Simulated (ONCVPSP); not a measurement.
# Cl: generating and testing an ONCV potential

Do these settings give a usable potential? It is generated, then checked for transferability, scattering, ghosts and hardness.

The numbers are computed with ONCVPSP 4.0.1 (PBE, scalar-relativistic, spin-unpolarised reference atom).

**1. The atom and the settings**

Typed settings, in words:

| Quantity | Value |
| --- | --- |
| element | chlorine (Cl, Z = 17) |
| type | optimised norm-conserving Vanderbilt (ONCV) |
| frozen core | [Ne] |
| valence charge | 7 |
| reference configuration | 3s2 3p4 (charge +1) |
| partial waves | 3s: rc 1.00 bohr, ncon 3, nbas 6, qcut 6.5 1/bohr, 1 projector; 3p: rc 1.45 bohr, ncon 5, nbas 10, qcut 4.5 1/bohr, 1 projector; d scattering state at 0.02 Ha: rc 1.45 bohr, ncon 4, nbas 7, qcut 7.3 1/bohr, 2 projectors, debl 1.4 Ha |
| local potential | polynomial inside 1.00 bohr (lpopt 4, dvloc0 -1 Ha) |
| core correction | Teter function, fcfact 2.5, rcfact 1.15 |

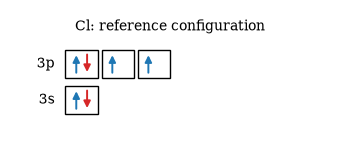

The outer shells as boxes. The arrows follow Hund's rule for the drawing; the calculation itself is spin-unpolarised.

**2. Generation**

File Cl.dat:

```
# ATOM AND REFERENCE CONFIGURATION
# atsym  z   nc   nv     iexc    psfile
  Cl 17.00    3    2        4      upf
#
#   n    l    f
    1    0    2.00
    2    0    2.00
    2    1    6.00
    3    0    2.00
    3    1    4.00
#
# PSEUDOPOTENTIAL AND OPTIMIZATION
# lmax
    2
#
#   l,   rc,      ep,       ncon, nbas, qcut
    0    1.00    0.00    3    6    6.50
    1    1.45    0.00    5   10    4.50
    2    1.45    0.02    4    7    7.30
#
# LOCAL POTENTIAL
# lloc, lpopt,  rc(5),   dvloc0
    4    4    1.00   -1.00
#
# VANDERBILT-KLEINMAN-BYLANDER PROJECTORs
# l, nproj, debl
    0    1    4.00
    1    1    0.40
    2    2    1.40
#
# MODEL CORE CHARGE
# icmod, fcfact, rcfact
    3    2.50    1.15
#
# LOG DERIVATIVE ANALYSIS
# epsh1, epsh2, depsh
   -3.00    5.00    0.02
#
# OUTPUT GRID
# rlmax, drl
    6.00    0.01
#
# TEST CONFIGURATIONS
# ncnf
    4
# nvcnf
#   n    l    f
    2
    3    0    2.00
    3    1    5.00
#
    2
    3    0    2.00
    3    1    3.00
#
    2
    3    0    2.00
    3    1    2.00
#
    2
    3    0    2.00
    3    1    4.50
#
```

Started as:

```bash
oncvpsp.x < Cl.dat > Cl.out
```

The output, Cl.out (without the consistency checks and plot data):

```text
ONCVPSP  (Optimized Norm-Conservinng Vanderbilt PSeudopotential)
scalar-relativistic version 4.0.1

#   n    l    f        energy (Ha)
    1    0    2.00    -1.0158997E+02
    2    0    2.00    -9.7578239E+00
    2    1    6.00    -7.5147462E+00
    3    0    2.00    -1.1794390E+00
    3    1    4.00    -7.1388463E-01

Reference configufation results
  iterations    20
  all-electron total energy (Ha)   -4.60923400D+02

Begin loop to  construct optimized pseudo wave functions
and semi-local pseudopoentials for all angular momenta

Calculating optimized projector #   1

 for l=   0

    Fraction of norm inside rc  0.173164
    Optimizing pswf for qcut=   6.50 a_B^-1,  ecut=  21.15 Ha
    Residual kinetic energy error=  1.93D-03 Ha

    Energy error per electron        Cutoff
         Ha          eV             Ha
         0.01000     0.27211       10.94
         0.00100     0.02721       46.04
         0.00010     0.00272      138.78

Calculating optimized projector #   1

 for l=   1

    Fraction of norm inside rc  0.403100
    Optimizing pswf for qcut=   4.49 a_B^-1,  ecut=  10.08 Ha
    Residual kinetic energy error=  8.33D-04 Ha

    Energy error per electron        Cutoff
         Ha          eV             Ha
         0.01000     0.27211        5.47
         0.00100     0.02721        8.30
         0.00010     0.00272       80.64
         0.00001     0.00027      150.17

   Wellstate for l =  2  n =  3
     eigenvalue =   0.0200
     asymptotic potential =   0.5200
     half-point radius =  2.5777

   Wellstate for l =  2  n =  4
     eigenvalue =   1.4200
     asymptotic potential =   1.9200
     half-point radius =  2.7316

Calculating optimized projector #   1

 for l=   2

    Fraction of norm inside rc  0.314336
    Optimizing pswf for qcut=   7.31 a_B^-1,  ecut=  26.71 Ha
    Residual kinetic energy error=  6.66D-04 Ha

    Energy error per electron        Cutoff
         Ha          eV             Ha
         0.01000     0.27211       18.66
         0.00100     0.02721       25.67
         0.00010     0.00272       68.01
         0.00001     0.00027       84.07

Calculating optimized projector #   2

 for l=   2

    Fraction of norm inside rc  0.232548
    Optimizing pswf for qcut=   7.31 a_B^-1,  ecut=  26.71 Ha
    Residual kinetic energy error=  2.61D-03 Ha

    Energy error per electron        Cutoff
         Ha          eV             Ha
         0.01000     0.27211       22.67
         0.00100     0.02721       29.65
         0.00010     0.00272       53.79
         0.00001     0.00027       86.86

Construct Vanderbilt / Kleinmman-Bylander projectors

B matrix Hermiticity error, ll=   2
   1   2    7.6956E-05

  Orthonormal projector coefficients -4.8240E+00 -1.5958E+00

Model core correction analysis
  based on d2Exc/dn_idn_j

d2excae - all-electron derivatives

   -3.911428D-02   -3.400452D-02
   -3.400515D-02   -3.199175D-02

d2excps - pseudofunction derivatives with no core correction

   -4.108619D-02   -3.570791D-02
   -3.570903D-02   -3.325259D-02

rms 2nd derivative error    1.679501E-03

rmatch, rhocmatch    0.8296    2.9528

Teter function model core charge with specified parameters

d2excps - pseudofunction derivatives with core correction

   -4.000595D-02   -3.489010D-02
   -3.489133D-02   -3.266126D-02

rms 2nd derivative error    8.385816E-04

Pseudoatom total energy  -14.432859

Diagnostic tests using Vanderbilt-Kleinman-Bylander pseudopotentials
  1 or more projectors used as specified by nproj input data

   l    rcore       rmatch      e in        delta e   norm test  slope test

   0   1.0046099   1.0351120  -1.1794390  -0.0001254   0.9999312   1.0002735

   1   1.4557012   1.4998995  -0.7138846  -0.0000029   1.0000012   1.0000377

   2   1.4557012   1.4998995   0.0200000   0.0000095   1.0000689   1.0000689
   2   1.4557012   1.4998995   1.4200000   0.0000028   1.0001516   1.0001516

 Testing for bound ghosts
   n   l    E NL Schr. Eq   E Basis Diag.   E Cutoff

   1   0       -1.179564       -1.127780    122.48

   2   1       -0.713888       -0.706130    185.80

   3   2       -0.147434       -0.059893    121.08

 Testing for highly-localized positive-energy ghosts
       l    <radius>/rc     E Basis Diag.   E Cutoff

       0        0.974691        2.936920    122.48  WARNING - GHOST(+)

Test configuration 0

   n   l     f        eae           eps        diff
   1   0  2.0000 -101.58997250
   2   0  2.0000   -9.75782389
   2   1  6.0000   -7.51474620
   3   0  2.0000   -1.17943899   -1.17956442   -1.25D-04
   3   1  4.0000   -0.71388463   -0.71388756   -2.92D-06

    Total energies and differences
      AE_ref= -4.60923400D+02  AE_tst= -4.60923400D+02  dif=  0.00D+00
      PS_ref= -1.44328594D+01  PS_tst= -1.44328594D+01  dif= -3.55D-15
      PSP excitation error=  3.55D-15

Test configuration 1

   n   l     f        eae           eps        diff
   1   0  2.0000 -101.10868280
   2   0  2.0000   -9.28644538
   2   1  6.0000   -7.04225176
   3   0  2.0000   -0.76041725   -0.76089700   -4.80D-04
   3   1  5.0000   -0.31586689   -0.31612258   -2.56D-04

    Total energies and differences
      AE_ref= -4.60923400D+02  AE_tst= -4.61433302D+02  dif= -5.10D-01
      PS_ref= -1.44328594D+01  PS_tst= -1.49429777D+01  dif= -5.10D-01
      PSP excitation error=  2.15D-04

Test configuration 2

   n   l     f        eae           eps        diff
   1   0  2.0000 -102.16287788
   2   0  2.0000  -10.31132582
   2   1  6.0000   -8.07035097
   3   0  2.0000   -1.65066312   -1.64981451    8.49D-04
   3   1  3.0000   -1.16439521   -1.16350143    8.94D-04

    Total energies and differences
      AE_ref= -4.60923400D+02  AE_tst= -4.59988241D+02  dif=  9.35D-01
      PS_ref= -1.44328594D+01  PS_tst= -1.34980093D+01  dif=  9.35D-01
      PSP excitation error=  3.09D-04

Test configuration 3

   n   l     f        eae           eps        diff
   1   0  2.0000 -102.81896836
   2   0  2.0000  -10.93703232
   2   1  6.0000   -8.69929363
   3   0  2.0000   -2.16371979   -2.16108797    2.63D-03
   3   1  2.0000   -1.65791535   -1.65519326    2.72D-03

    Total energies and differences
      AE_ref= -4.60923400D+02  AE_tst= -4.58580469D+02  dif=  2.34D+00
      PS_ref= -1.44328594D+01  PS_tst= -1.20918549D+01  dif=  2.34D+00
      PSP excitation error=  1.93D-03

Test configuration 4

   n   l     f        eae           eps        diff
   1   0  2.0000 -101.33708112
   2   0  2.0000   -9.51096942
   2   1  6.0000   -7.26722044
   3   0  2.0000   -0.96249087   -0.96285857   -3.68D-04
   3   1  4.5000   -0.50749013   -0.50768282   -1.93D-04

    Total energies and differences
      AE_ref= -4.60923400D+02  AE_tst= -4.61228144D+02  dif= -3.05D-01
      PS_ref= -1.44328594D+01  PS_tst= -1.47376845D+01  dif= -3.05D-01
      PSP excitation error=  8.02D-05
```

Run time: 1.8 s. Hardware: 1 thread, shared host.

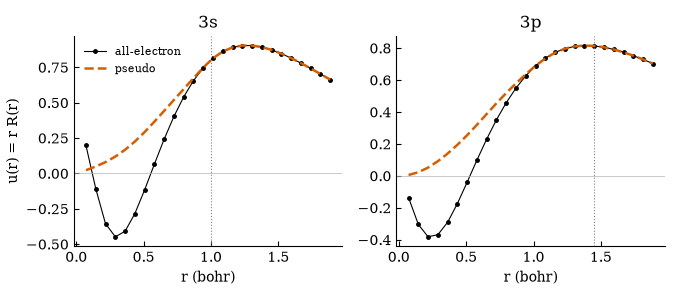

All-electron and pseudo partial waves (3s, 3p), with the matching radii dotted. The curves join 26 sampled radii.

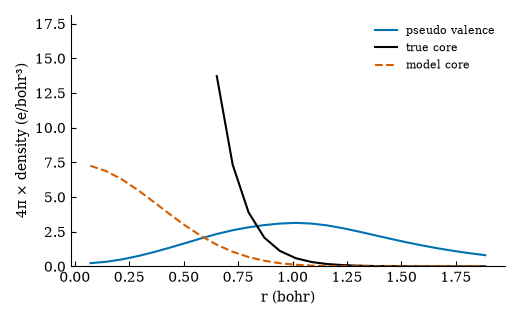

Valence density, true core and model core. The true core is left out near the nucleus, where the program caps it.

**3. The configuration tests of the same run**

Excitation and ionisation energies from 3s2 3p4, with the error of the potential.

| valence configuration | charge | ΔE all-electron (eV) | error AE − PS (meV) |
| --- | --- | --- | --- |
| 3s2 3p5 | 0 | -13.875 | +5.9 |
| 3s2 3p3 | +2 | 25.447 | +8.4 |
| 3s2 3p2 | +3 | 63.754 | +53 |
| 3s2 3p4.5 | +0.5 | -8.293 | +2.2 |

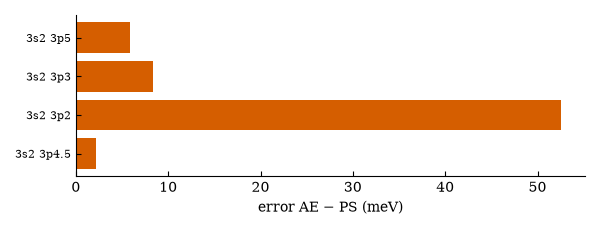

Error of the potential in each test configuration.

**4. Does it scatter like the atom?**

Taken from the files of the generation run. The phase is arctan(r·R′/R) of the radial function R, unwrapped, with energies in Ha. A pole is an energy at which the radial function vanishes at the test radius. The pseudo phase is shifted by a multiple of π to meet the all-electron one at the reference energy. Levels narrower than the energy grid can be missing from the poles. The last column is the largest difference on the grid between −0.5 and +0.5 Ha.

| channel | radius (bohr) | reference (Ha) | poles AE | poles PS | window around the reference with phases within 0.05 rad (Ha) | largest difference near zero (rad) |
| --- | --- | --- | --- | --- | --- | --- |
| s | 1.02 | -1.18 | none | 2.56 | below 0.1 | 0.068 |
| p | 1.47 | -0.71 | 1.96 | 1.73 | below 2.5 | 0.006 |
| d | 1.47 | 0.02 | 2.27 | 2.27 | the whole range | 0.000 |

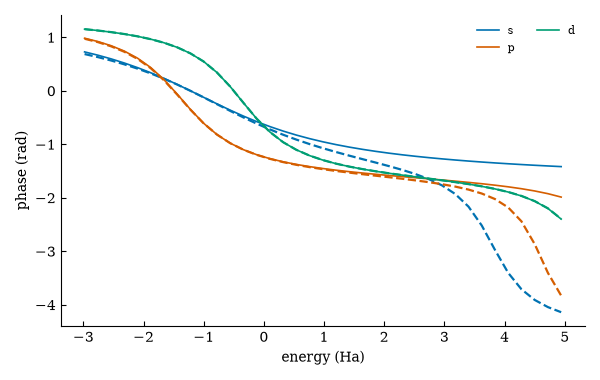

Phases by channel: all-electron solid, pseudo dashed.

**5. Plane-wave cutoff and ghosts**

Read off the output, the cutoffs (Ha) at which the residual kinetic energy of the hardest occupied pseudo-wave falls to 1 and 0.1 mHa per electron: 46 Ha and 139 Ha.

The program's own ghost test: no bound ghost flagged; GHOST(+) flagged for s at 79.9 eV.

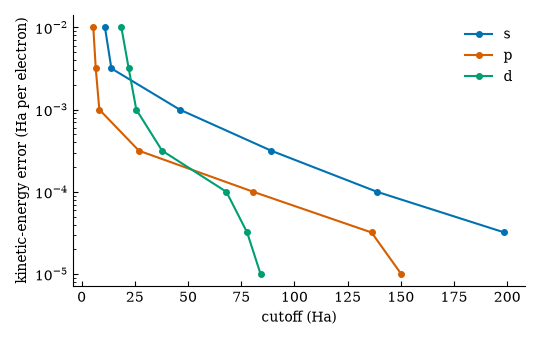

Convergence profile of the first projector's wave in each channel.

**6. Results**

```
                                                quantity                 value
  cutoffs for 1 and 0.1 mHa per electron, occupied waves      46 Ha and 139 Ha
                                            bound ghosts            none found
                                          GHOST(+) flags            s at 80 eV
                            largest test error (AE − PS)  +53 meV, for 3s2 3p2
largest phase difference near zero energy, channels read             0.068 rad
 rms error of d²Exc/dn², without and with the model core     1.68 and 0.84 mHa
```

**Reading.** The worst unpolarised test, 3s2 3p2, is off by 53 meV on 63.8 eV; by total energies transferability rates as fair. That test lies far up in energy; among those under 40 eV, nearer to bonding, the largest error is 8.4 meV. The potential is hard: the looser tolerance needs 46 Ha. The tighter tolerance needs 139 Ha, and converged work needs a cutoff nearer that. At the looser tolerance the 3s wave is the slowest; 3p needs 8 Ha. It is free of bound ghosts as far as tested. Of the channels read, s scatters worst near zero energy, by up to 0.07 rad. The program also flags highly localised states, GHOST(+) (s). All of this concerns the isolated atom, not yet a solid.
